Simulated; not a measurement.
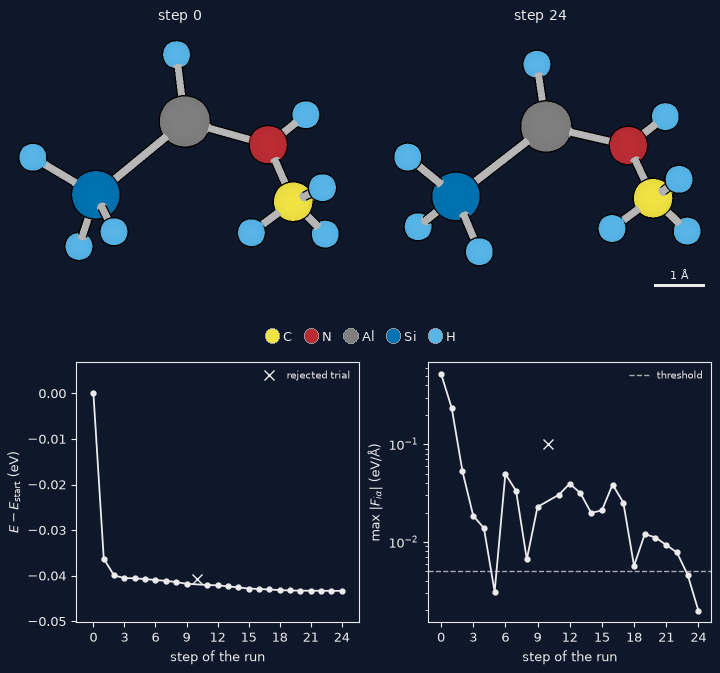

First and last geometry of a relaxation of CH8AlNSi, with the history of the run. A ball-and-stick model, seen at a tilt.

The start comes from PBE-D4/def2-SVP.

These are results of RKS PBE0-D4/def2-TZVP, not measurements. (force threshold 0.005 eV/Å; at most 150 steps)

**Read the history and describe the run.**

It converged. The largest moves after the best rigid fit, 0.60 Å, are those of H atoms. Largest moves by element: H 0.60 Å, Al 0.15 Å, C 0.12 Å, Si 0.05 Å, N 0.02 Å. Some distances before and after: Al–N 1.795 → 1.770 Å, H–Si 1.511 → 1.492 Å, C–H 1.115 → 1.096 Å, H–N 1.026 → 1.010 Å. Among other motions, groups turn about Al–Si by about 30°. Over 23 accepted moves (24 points after the start) the energy falls by 0.043 eV. Largest force component: 0.53 eV/Å at the start, 0.002 eV/Å at the end. The line search rejected the trial step at point 10 of the run, counted from 0. The forces were under the threshold at step 5 (counted from 0), but the run went on from there. Cost: 68 s on 4 threads of Intel Xeon Platinum 8375C @ 2.90GHz, with other jobs on the host.

| step | E − E(0), eV | largest force component, eV/Å | note |
| --- | --- | --- | --- |
| 0 | 0.0000 | 0.5281 |  |
| 1 | -0.0363 | 0.2337 |  |
| 2 | -0.0400 | 0.0528 |  |
| 3 | -0.0405 | 0.0186 |  |
| 4 | -0.0406 | 0.0138 |  |
| 5 | -0.0407 | 0.0031 |  |
| 6 | -0.0410 | 0.0497 |  |
| 7 | -0.0411 | 0.0333 |  |
| 8 | -0.0414 | 0.0066 |  |
| 9 | -0.0418 | 0.0228 |  |
| 10 | -0.0407 | 0.1004 | rejected |
| 11 | -0.0420 | 0.0304 |  |
| 12 | -0.0421 | 0.0395 |  |
| 13 | -0.0423 | 0.0316 |  |
| 14 | -0.0426 | 0.0198 |  |
| 15 | -0.0428 | 0.0210 |  |
| 16 | -0.0429 | 0.0387 |  |
| 17 | -0.0430 | 0.0253 |  |
| 18 | -0.0432 | 0.0057 |  |
| 19 | -0.0432 | 0.0120 |  |
| 20 | -0.0433 | 0.0111 |  |
| 21 | -0.0433 | 0.0093 |  |
| 22 | -0.0433 | 0.0078 |  |
| 23 | -0.0433 | 0.0046 |  |
| 24 | -0.0433 | 0.0020 |  |
